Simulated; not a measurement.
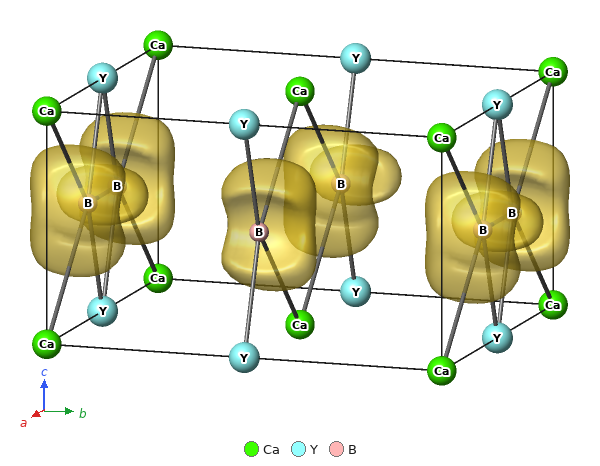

Figure. CaYB$_{2}$. Isosurface of the electron localisation function at 0.75 (yellow), seen slightly off an axis. Only the valence region is drawn (cores and ρ < 0.01 e/Å³ removed). Sticks mark near contacts.

Space group Cmmm; a structure generated by program, which may or may not match a known phase; computed without spin polarisation.

Theory: DFT PBE, scalar-relativistic, plane waves, PAW.

In a PAW calculation such maps are meaningful between the atoms, not at the nuclei.

Input file:

```
crystal:
  lattice:
    - [3.2399976558, -3.8752869723, 0.0]
    - [3.2399976558, 3.8752869723, 0.0]
    - [0.0, 0.0, 4.4465028039]
  atoms:
    - { symbol: Ca, position: [0.0, 0.0, 0.0] }
    - { symbol: "Y", position: [0.5, 0.5, 0.0] }
    - { symbol: B, position: [0.3685588539, 0.3685588539, 0.5] }
    - { symbol: B, position: [0.6314411461, 0.6314411461, 0.5] }
basis:
  ecutwfc: 420
kpoints:
  mp_grid: { grid: [10, 10, 10] }
hamiltonian:
  xc: pbe
scf:
  occupations: { method: gaussian, width: 0.1 }
output:
  forces: true
  stress: true
  eigenvalues: true
  write_density: true
  write_potential: true
  elf: true
  volumetric_format: npy
relax:
  adjacent_minimum: "off"
  f_tol: 0.01
  max_steps: 80
  cell: { stress_tol: 0.05 }
```

Run with:

```sh
dft run input.yaml --threads 1 --pin off --max-ram 2048MiB --backend cpu --events-out ev --progress --plain --runs-dir out
```

Below, planes, directions and counts refer to the conventional cell (a = 6.48 Å, b = 7.75 Å, c = 4.42 Å, α = 90.00°, β = 90.00°, γ = 90.00°).

The fields are those of the relaxed geometry.

Question: Describe the localisation domains.

Answer: At this value the surface marks out two regions between bonded B–B atoms and four regions wrapped around B (the valence shell of each), counted in one cell of 8 atoms. Regions shared between cells count once.

Values along some short contacts:
B–B (1.72 Å): the ELF peaks at about 0.90 between the atoms. Y–B (2.37 Å): the ELF peaks at about 0.65 in the valence shell of B, 0.7 Å from its nucleus, and drops to about 0.25 between the two atoms.

Cost: the PBE cell relaxation behind this (4 atoms in its input) needed 1.9 min (wall time) on one thread of Intel Xeon Platinum 8259CL (Skylake/Cascade Lake), with a peak memory of 0.75 GiB. The host was shared, so the time is rough. The program was a development build.
